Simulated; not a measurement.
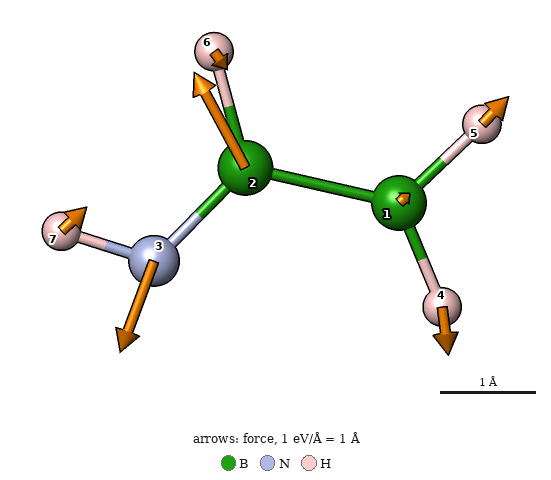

Starting geometry of B2NH4 (charge −1) with the computed forces as orange arrows. A ball-and-stick model, seen face on.

The run was meant to prepare an end point of a later path (torsion) calculation, from a guessed geometry; whether the relaxed structure still is that end point isn't judged here.

Level of theory: RKS r2SCAN-D4/def2-TZVP.

The input:
```yaml
crystal:
  periodic: [false, false, false]
  atoms:
    - { symbol: B, position_ang: [-1.01841, 0.3376, -0.5468] }
    - { symbol: B, position_ang: [0.40022, 0.07506, 0.28175] }
    - { symbol: "N", position_ang: [1.00665, -1.15602, 0.29142] }
    - { symbol: H, position_ang: [-1.63255, -0.4867, -1.15482] }
    - { symbol: H, position_ang: [-1.56081, 1.41104, -0.60458] }
    - { symbol: H, position_ang: [0.92143, 1.05245, 0.90981] }
    - { symbol: H, position_ang: [1.88348, -1.23343, 0.82322] }
total_charge: -1
basis:
  gaussian: { orbitals: def2-TZVP }
hamiltonian:
  xc: r2scan
  dispersion: d4
relax:
  f_tol: 0.015
  max_steps: 40
```

Command:
```bash
dft run input.yaml --threads 2 --pin off --max-ram 3072MiB --backend cpu --events-out ev --progress --plain --runs-dir out
```

> Is this structure relaxed? If not, where do the atoms go?

It isn't relaxed: the largest force vector, on B2, is 1.16 eV/Å. The final displacements follow the starting forces only in part (cosine between the two patterns 0.48). The largest move after the best rigid fit is that of H4, 0.067 Å. By element the largest moves are H 0.067 Å, N 0.046 Å, B 0.038 Å. Some distances before and after: B1–B2 1.664 → 1.693 Å, B2–H6 1.273 → 1.249 Å, B1–H4 1.194 → 1.217 Å, B1–H5 1.204 → 1.223 Å. Bond angles that change, for instance: B2–N3–H7 116.6° → 110.3°, B2–B1–H4 125.7° → 121.8°, B1–B2–N3 121.5° → 118.1°. Over 5 geometry steps the energy falls by 5.32 kJ/mol. Largest force component: 1 eV/Å at the start, 0.0091 eV/Å at the end.

Limits of the set-up: the basis has no diffuse functions, which an anion needs.

Time and hardware: the r2SCAN-D4/def2-TZVP relaxation behind this (7 atoms in its input) took 11 s of wall time on 2 threads of Arm Neoverse V2, with a peak memory of 0.17 GiB. The host was shared, and the program was a development build.
